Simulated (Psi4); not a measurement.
# A workflow on BH2O2F (SMILES OB(O)F)

Aim: a structure relaxation (singlet BH2O2F, PBE0/def2-SVPD), then the energy (doublet BH2O2F+, UPBE0/def2-SVPD), then a structure relaxation (doublet BH2O2F+, UPBE0/def2-SVPD), then the energy (doublet BH2O2F−, UPBE0/def2-SVPD), then a geometry optimisation (doublet BH2O2F−, UPBE0/def2-SVPD) of BFH2O2. 

The calculation is run with Psi4 1.11.

## Step 1: The molecule

The species is BH2O2F (6 atoms), meant as a singlet with charge 0. As SMILES, `OB(O)F`. The coordinates come from a PBE0-D4/def2-TZVP relaxation. This is one conformer, not always the lowest. The run starts from this shape.

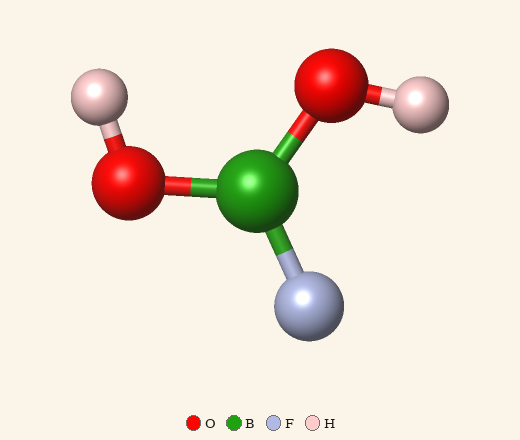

Viewed from a chosen angle; oxygen red, boron green, fluorine light blue, hydrogen pink.

## Step 2: A geometry optimisation at PBE0/def2-SVPD (density fitting) (run 1)

Contents of bfh2o2.xyz:

```xyz
6
BFH2O2
O     -0.477500     0.971000    -0.208400
B     -0.023800    -0.307500    -0.106500
O      0.989400    -0.635200     0.726100
F     -0.573100    -1.280600    -0.833200
H     -1.198900     1.066100    -0.834300
H      1.326000     0.122200     1.210000
```

Contents of bfh2o2.py:

```python
import psi4

psi4.set_memory('1600 MB')
psi4.set_num_threads(1)
psi4.core.set_output_file('output.dat', False)

with open('bfh2o2.xyz') as f:
    atoms = ''.join(f.readlines()[2:])
mol = psi4.geometry('0 1\n' + atoms + 'symmetry c1')

psi4.set_options({
    'basis': 'def2-SVPD',
})

result, w = psi4.optimize('pbe0', return_wfn=True)
print('E =', round(result, 9))
print(mol.to_string(dtype='xyz', units='Angstrom'))
```

Command:

```console
$ python bfh2o2.py
```

output.dat:

```text
[...]
  Running in c1 symmetry.
[...]
  Nuclear repulsion =  114.498553170056496
[...]
  Multiplicity = 1
[...]
  Nalpha       = 16
  Nbeta        = 16
[...]
    Number of basis functions: 105
[...]
   @DF-RKS iter   1:  -275.77225514886408   -3.44611e-01   8.24018e-03 DIIS/ADIIS
[...]
   @DF-RKS iter   7:  -276.04431132606817   -1.53477e-12   3.27352e-09 DIIS
[...]
    Orbital Energies [Eh]
    ---------------------
    Doubly Occupied:
       1A    -24.782223     2A    -19.249600     3A    -19.244058
       4A     -6.889701     5A     -1.227024     6A     -1.076142
       7A     -1.049272     8A     -0.615918     9A     -0.594330
      10A     -0.548299    11A     -0.490050    12A     -0.462970
      13A     -0.414062    14A     -0.404737    15A     -0.402468
      16A     -0.363992
[...]
  @DF-RKS Final Energy:  -276.04431132606817
   => Energetics <=
    Nuclear Repulsion Energy =            114.3907892789816714
    One-Electron Energy =                -607.8197504532463427
    Two-Electron Energy =                 241.8217590200118536
    DFT Exchange-Correlation Energy =     -24.4371091718153721
    Empirical Dispersion Energy =           0.0000000000000000
    VV10 Nonlocal Energy =                  0.0000000000000000
    Total Energy =                       -276.0443113260681685
[...]
 Multipole Moments:
 ------------------------------------------------------------------------------------
     Multipole            Electronic (a.u.)      Nuclear  (a.u.)        Total (a.u.)
 ------------------------------------------------------------------------------------
 L = 1.  Multiply by 2.5417464519 to convert [e a0] to [Debye]
 Dipole X            :         -0.8380693            0.6892475           -0.1488218
 Dipole Y            :         -1.8702982            2.6149549            0.7446567
 Dipole Z            :         -1.1966108            1.2432649            0.0466541
 Magnitude           :                                                    0.7608141
[...]
  -Total Gradient:
     Atom            X                  Y                   Z
    ------   -----------------  -----------------  -----------------
       1        0.000085790791     0.000052177946    -0.000112088680
       2       -0.000263068433    -0.000060598928     0.000391764798
       3        0.000088347945     0.000095510538    -0.000099126454
       4        0.000078243552     0.000075692840    -0.000113345376
       5        0.000035797880     0.000080812140     0.000038453697
       6        0.000003394821     0.000036194204    -0.000003065386
[...]
    Final optimized geometry and variables:
    Molecular point group: c1
    Full point group: C1
    Geometry (in Angstrom), charge = 0, multiplicity = 1:
    O           -0.435997929524     1.299792948082    -0.080843621216
    B            0.021380100760     0.025396319298     0.027134454715
    O            1.034168084967    -0.301282532936     0.857455391507
    F           -0.527811901822    -0.953539771278    -0.703605703960
    H           -1.157671548643     1.402260126807    -0.705975023575
    H            1.380450975171     0.448307457445     1.347767353237
[...]
```

Standard output:

```text
Some dependencies such as QCElemental have not yet finished migration to pydantic v2. If issues are encountered please downgrade pydantic or upgrade QCElemental as appropriate
	Previous geometry is closer to target in internal coordinates, so using that one.

	Best geometry has RMS(Delta(q)) = 2.53e-07

	Previous geometry is closer to target in internal coordinates, so using that one.

	Best geometry has RMS(Delta(q)) = 1.95e-06

	Energy ratio indicates iffy step.
	Intrafrag trust radius decreased to   0.25.
Optimizer: Optimization complete!
E = -276.044311326
6
0 1 BFH2O2
O                    -0.435997929524     1.299792948082    -0.080843621216
B                     0.021380100760     0.025396319298     0.027134454715
O                     1.034168084967    -0.301282532936     0.857455391507
F                    -0.527811901822    -0.953539771278    -0.703605703960
H                    -1.157671548643     1.402260126807    -0.705975023575
H                     1.380450975171     0.448307457445     1.347767353237
```

Run time: 23 s. Hardware: 1 thread of Intel Xeon Platinum 8488C (Sapphire Rapids), shared host; peak memory 0.66 GiB.

Step by step:

| step | energy from the first frame kept (eV) | largest force (eV/Å) |
| --- | --- | --- |
| 0 | 0.0000 | 0.2940 |
| 1 | -0.0012 | 0.1348 |
| 2 | -0.0014 | 0.0157 |
| 3 | -0.0014 | 0.0245 |

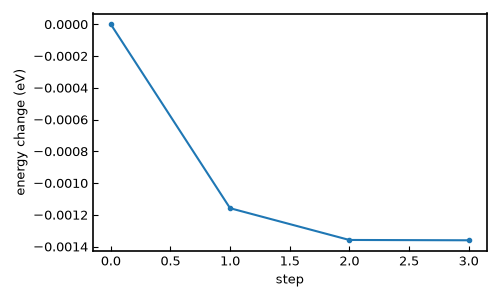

Energy along the run.

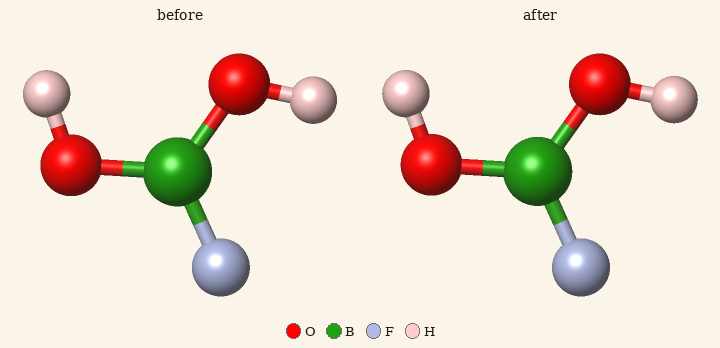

Before and after, at one scale.

After the run. Bond lengths: O1–B2 1.358 Å, B2–O3 1.350 Å, B2–F4 1.339 Å, O1–H5 0.960 Å, O3–H6 0.960 Å. Angles: O1–B2–O3 121.9°, O1–B2–F4 120.3°, O3–B2–F4 117.8°, B2–O1–H5 113.9°, B2–O3–H6 113.3°.

## Step 3: The doublet cation: a single-point energy at UPBE0/def2-SVPD (density fitting) (run 2)

Contents of job.in:

```
memory 1.6 GB

molecule geom {
  1 2
  O     -0.480272     0.969454    -0.211172
  B     -0.022894    -0.304942    -0.103194
  O      0.989894    -0.631621     0.727127
  F     -0.572086    -1.283878    -0.833934
  H     -1.201945     1.071922    -0.836304
  H      1.336177     0.117969     1.217439
  symmetry c1
}

set reference uks

e_tot, wfn = energy("pbe0/def2-SVPD", return_wfn=True)
```

Command:

```console
$ psi4 -n 1 job.in job.out
```

job.out:

```text
[...]
  Running in c1 symmetry.
[...]
  Nuclear repulsion =  114.390804897276126
[...]
  Multiplicity = 2
[...]
  Nalpha       = 16
  Nbeta        = 15
[...]
    Number of basis functions: 105
[...]
   @DF-UKS iter   1:  -275.47626093992534   -5.32924e-02   5.14266e-03 ADIIS/DIIS
[...]
   @DF-UKS iter  11:  -275.58161316323861   -9.44519e-08   5.18064e-07 DIIS
[...]
   @S^2 Observed:                7.696711642E-01
[...]
    Orbital Energies [Eh]
    ---------------------
    Alpha Occupied:
       1A    -25.022560     2A    -19.625014     3A    -19.614273
       4A     -7.189958     5A     -1.472342     6A     -1.425333
       7A     -1.404323     8A     -0.940426     9A     -0.919456
      10A     -0.809723    11A     -0.804820    12A     -0.752221
      13A     -0.748129    14A     -0.743834    15A     -0.689968
      16A     -0.674443
    Alpha Virtual:
      17A     -0.215881    18A     -0.214672    19A     -0.169024
      20A     -0.120661    21A     -0.089247    22A     -0.075136
      23A     -0.054060    24A     -0.042959    25A     -0.038365
[...]
  @DF-UKS Final Energy:  -275.58161316323861
   => Energetics <=
    Nuclear Repulsion Energy =            114.3908048972761264
    One-Electron Energy =                -598.0683802126382034
    Two-Electron Energy =                 232.2392398910477027
    DFT Exchange-Correlation Energy =     -24.1432777389241870
    Empirical Dispersion Energy =           0.0000000000000000
    VV10 Nonlocal Energy =                  0.0000000000000000
    Total Energy =                       -275.5816131632386146
[...]
 Multipole Moments:
 ------------------------------------------------------------------------------------
     Multipole            Electronic (a.u.)      Nuclear  (a.u.)        Total (a.u.)
 ------------------------------------------------------------------------------------
 L = 1.  Multiply by 2.5417464519 to convert [e a0] to [Debye]
 Dipole X            :         -0.4258417            0.6892482            0.2634065
 Dipole Y            :         -1.1249457            2.6149549            1.4900092
 Dipole Z            :         -0.6468582            1.2432643            0.5964061
 Magnitude           :                                                    1.6264104
[...]
```

Run time: 8.7 s. Hardware: 1 thread of Intel Xeon Platinum 8488C (Sapphire Rapids), shared host; peak memory 0.61 GiB.

## Step 4: The doublet cation: a geometry optimisation at UPBE0/def2-SVPD (density fitting) (run 3)

Contents of input.dat:

```
memory 1600 mb

molecule geom {
  1 2
  O
  B 1 1.358285
  O 2 1.349775 1 121.91377
  F 2 1.339369 3 117.80039 1 179.76689
  H 1 0.960261 2 113.88717 4 0.11426
  H 3 0.960314 2 113.31171 4 179.87863
  units angstrom
  symmetry c1
}

set {
  reference uks
  geom_maxiter 50
}

opt('pbe0/def2-SVPD')
```

Command:

```console
$ psi4 -n 1 input.dat output.dat
```

output.dat:

```text
[...]
  Running in c1 symmetry.
[...]
  Nuclear repulsion =  114.390798067372259
[...]
  Multiplicity = 2
[...]
  Nalpha       = 16
  Nbeta        = 15
[...]
    Number of basis functions: 105
[...]
   @DF-UKS iter   1:  -275.47626115816291   -5.32928e-02   5.14266e-03 DIIS/ADIIS
[...]
   @DF-UKS iter  12:  -275.59589287019719   -1.08002e-12   2.83690e-09 DIIS
[...]
   @S^2 Observed:                7.584312119E-01
[...]
    Orbital Energies [Eh]
    ---------------------
    Alpha Occupied:
       1A    -25.052139     2A    -19.597132     3A    -19.595874
       4A     -7.200343     5A     -1.506796     6A     -1.412524
       7A     -1.361553     8A     -0.940730     9A     -0.900425
      10A     -0.831645    11A     -0.781165    12A     -0.758494
      13A     -0.728545    14A     -0.708440    15A     -0.703278
      16A     -0.686677
    Alpha Virtual:
      17A     -0.238322    18A     -0.215663    19A     -0.166827
      20A     -0.117995    21A     -0.084688    22A     -0.066101
      23A     -0.059540    24A     -0.047915    25A     -0.026312
[...]
  @DF-UKS Final Energy:  -275.59589287019719
   => Energetics <=
    Nuclear Repulsion Energy =            114.4647406331996962
    One-Electron Energy =                -598.3465077134255807
    Two-Electron Energy =                 232.4178002672647949
    DFT Exchange-Correlation Energy =     -24.1319260572361429
    Empirical Dispersion Energy =           0.0000000000000000
    VV10 Nonlocal Energy =                  0.0000000000000000
    Total Energy =                       -275.5958928701971899
[...]
 Multipole Moments:
 ------------------------------------------------------------------------------------
     Multipole            Electronic (a.u.)      Nuclear  (a.u.)        Total (a.u.)
 ------------------------------------------------------------------------------------
 L = 1.  Multiply by 2.5417464519 to convert [e a0] to [Debye]
 Dipole X            :          0.0545236           -0.0854461           -0.0309225
 Dipole Y            :          1.6389013           -2.6797643           -1.0408630
 Dipole Z            :          1.3851903           -2.5441780           -1.1589878
 Magnitude           :                                                    1.5580772
[...]
  -Total Gradient:
     Atom            X                  Y                   Z
    ------   -----------------  -----------------  -----------------
       1        0.000037556857    -0.000001377897    -0.000000432910
       2       -0.000004100203    -0.000059027517    -0.000085340718
       3        0.000018361346    -0.000024430764     0.000009245091
       4       -0.000014225200     0.000123443318     0.000074292038
       5        0.000006061945     0.000000850495    -0.000016644398
       6       -0.000030390618    -0.000028458314     0.000023884665
[...]
    Final optimized geometry and variables:
    Molecular point group: c1
    Full point group: C1
    Geometry (in Angstrom), charge = 1, multiplicity = 2:
    O
    B             1    1.383249
    O             2    1.378336      1  104.057603
    F             2    1.275828      3  126.684214      1  175.672273
    H             1    0.980535      2  122.247014      4  -76.138144
    H             3    0.979054      2  124.649020      4 -130.558753
    Psi4 run time: 0:05:31.74
[...]
```

The script printed:

```text
Optimizer: Optimization complete!
```

Run time: 5.6 min. Hardware: 1 thread of Intel Xeon Platinum 8488C (Sapphire Rapids), shared host; peak memory 0.66 GiB.

Step by step:

| step | energy from the first frame kept (eV) | largest force (eV/Å) |
| --- | --- | --- |
| 0 | 0.0000 | 4.2535 |
| 2 | -0.2237 | 0.5252 |
| 4 | -0.2381 | 0.4429 |
| 6 | -0.2483 | 0.1125 |
| 8 | -0.2493 | 0.0132 |
| 10 | -0.2494 | 0.0235 |
| 12 | 1.3267 | 12.5887 |
| 14 | -0.2041 | 1.2653 |
| 16 | 0.1091 | 3.6546 |
| 18 | -0.2178 | 2.9625 |
| 20 | -0.3557 | 0.1807 |
| 22 | -0.3816 | 0.4972 |
| 24 | -0.3874 | 0.1210 |
| 26 | -0.3885 | 0.0253 |
| 28 | -0.3886 | 0.0074 |

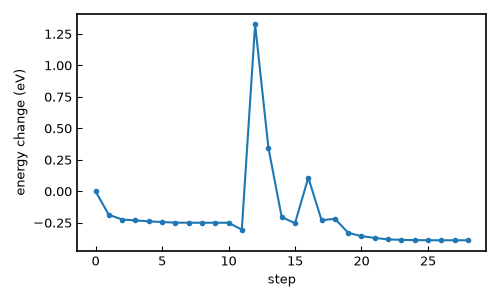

Energy along the run.

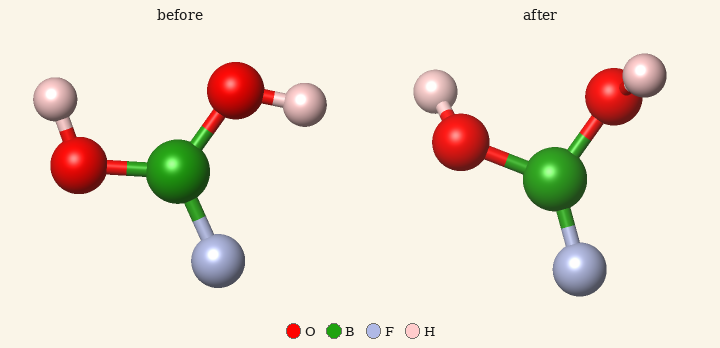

Before and after, at one scale.

After the run. Bond lengths: O1–B2 1.383 Å, B2–O3 1.378 Å, B2–F4 1.276 Å, O1–H5 0.981 Å, O3–H6 0.979 Å. Angles: O1–B2–O3 104.1°, O1–B2–F4 129.1°, O3–B2–F4 126.7°, B2–O1–H5 122.2°, B2–O3–H6 124.6°.

## Step 5: The doublet anion: a single-point energy at UPBE0/def2-SVPD (density fitting) (run 4)

Contents of bfh2o2.xyz:

```xyz
6
BFH2O2
O     -0.480272     0.969454    -0.211172
B     -0.022894    -0.304942    -0.103194
O      0.989894    -0.631621     0.727127
F     -0.572086    -1.283878    -0.833934
H     -1.201945     1.071922    -0.836304
H      1.336177     0.117969     1.217439
```

Contents of bfh2o2.py:

```python
import psi4

psi4.set_memory(1600000000)
psi4.set_num_threads(1)
psi4.set_output_file('output.dat', False)

with open('bfh2o2.xyz') as f:
    atoms = ''.join(f.readlines()[2:])
geom = psi4.geometry('-1 2\n' + atoms + 'symmetry c1')

psi4.set_options({
    'basis': 'def2-SVPD',
    'reference': 'uks',
})

result = psi4.energy("pbe0")
print('E =', round(result, 9))
for k, v in sorted(psi4.core.scalar_variables().items()):
    print(f'{k:45s} {v:18.10f}')
```

Command:

```console
$ python bfh2o2.py
```

output.dat:

```text
[...]
  Running in c1 symmetry.
[...]
  Nuclear repulsion =  114.390804897276126
[...]
  Multiplicity = 2
[...]
  Nalpha       = 17
  Nbeta        = 16
[...]
    Number of basis functions: 105
[...]
   @DF-UKS iter   1:  -275.45881791122309   -3.58494e-02   9.62599e-03 ADIIS/DIIS
[...]
   @DF-UKS iter  10:  -276.01142386051430   -1.11702e-07   9.18835e-07 DIIS
[...]
   @S^2 Observed:                7.502013649E-01
[...]
    Orbital Energies [Eh]
    ---------------------
    Alpha Occupied:
       1A    -24.620748     2A    -19.077338     3A    -19.072566
       4A     -6.720957     5A     -1.065635     6A     -0.905378
       7A     -0.878659     8A     -0.447723     9A     -0.424653
      10A     -0.385350    11A     -0.327455    12A     -0.299335
      13A     -0.247081    14A     -0.237152    15A     -0.234864
      16A     -0.193828    17A      0.074374
    Alpha Virtual:
      18A      0.148846    19A      0.183434    20A      0.199720
      21A      0.217405    22A      0.233965    23A      0.240644
      24A      0.246393    25A      0.267357    26A      0.272519
[...]
  @DF-UKS Final Energy:  -276.01142386051430
   => Energetics <=
    Nuclear Repulsion Energy =            114.3908048972761264
    One-Electron Energy =                -613.1391747304539876
    Two-Electron Energy =                 247.2566341801729664
    DFT Exchange-Correlation Energy =     -24.5196882075093967
    Empirical Dispersion Energy =           0.0000000000000000
    VV10 Nonlocal Energy =                  0.0000000000000000
    Total Energy =                       -276.0114238605142987
[...]
 Multipole Moments:
 ------------------------------------------------------------------------------------
     Multipole            Electronic (a.u.)      Nuclear  (a.u.)        Total (a.u.)
 ------------------------------------------------------------------------------------
 L = 1.  Multiply by 2.5417464519 to convert [e a0] to [Debye]
 Dipole X            :         -1.1572922            0.6892482           -0.4680440
 Dipole Y            :         -2.8581931            2.6149549           -0.2432382
 Dipole Z            :         -1.7251666            1.2432643           -0.4819023
 Magnitude           :                                                    0.7144647
[...]
```

The script printed:

```text
E = -276.011423861
CURRENT ENERGY                                   -276.0114238605
CURRENT REFERENCE ENERGY                         -276.0114238605
DD SOLVATION ENERGY                                 0.0000000000
DFT FUNCTIONAL TOTAL ENERGY                      -276.0114238605
DFT TOTAL ENERGY                                 -276.0114238605
DFT VV10 ENERGY                                     0.0000000000
DFT XC ENERGY                                     -24.5196882075
GRID ELECTRONS ALPHA                               16.9999945878
GRID ELECTRONS BETA                                15.9999950232
GRID ELECTRONS TOTAL                               32.9999896110
NUCLEAR REPULSION ENERGY                          114.3908048973
ONE-ELECTRON ENERGY                              -613.1391747305
PCM POLARIZATION ENERGY                             0.0000000000
PE ENERGY                                           0.0000000000
SCF ITERATION ENERGY                             -276.0114238605
SCF ITERATIONS                                     10.0000000000
SCF TOTAL ENERGY                                 -276.0114238605
TWO-ELECTRON ENERGY                               247.2566341802
XC GRID RADIAL POINTS                              75.0000000000
XC GRID SPHERICAL POINTS                          302.0000000000
XC GRID TOTAL POINTS                           131427.0000000000
```

Wall time 12 s (1 thread of Intel Xeon Platinum 8488C (Sapphire Rapids), shared host); peak memory 0.6 GiB.

[end of part 1 of 2]
